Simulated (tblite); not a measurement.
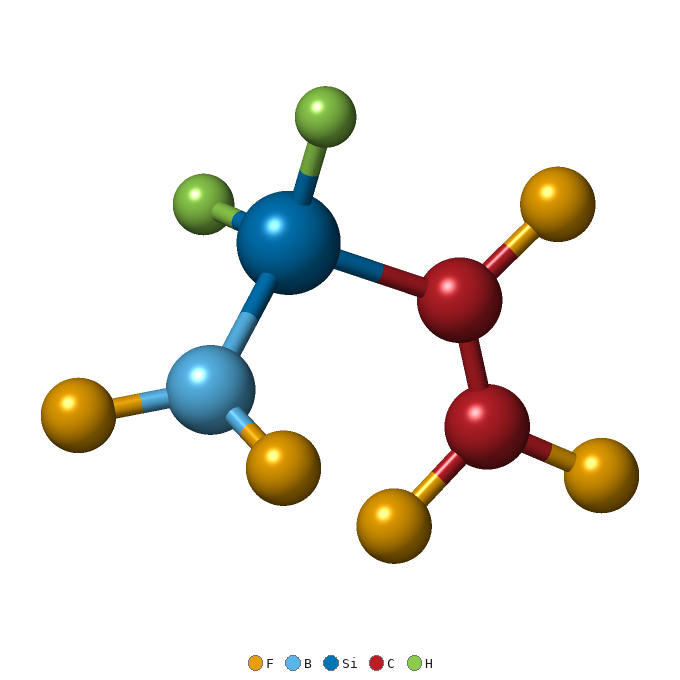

The picture comes from a calculation with tblite.

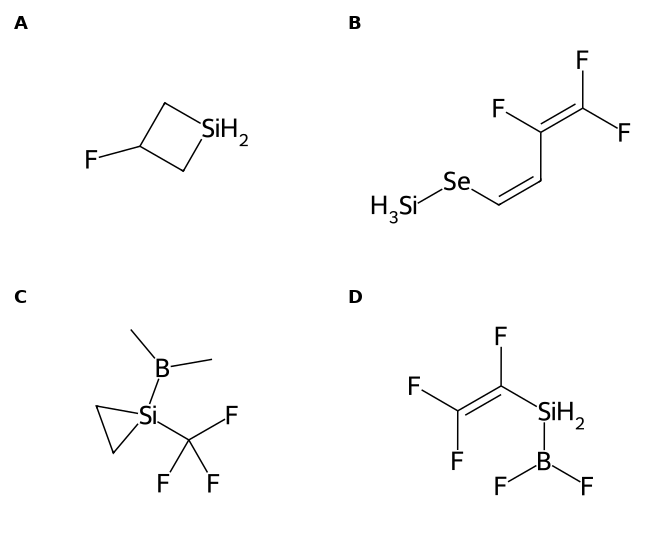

Question: Which structural formula matches the 3D model?

Answer: D, `FB(F)[SiH2]C(F)=C(F)F`.

Timing: 4 timed runs behind this (inputs of 11 to 20 atoms) took 0.41 to 1.7 s of wall time each, on one thread of Arm Neoverse N1. The hosts were shared with other jobs.
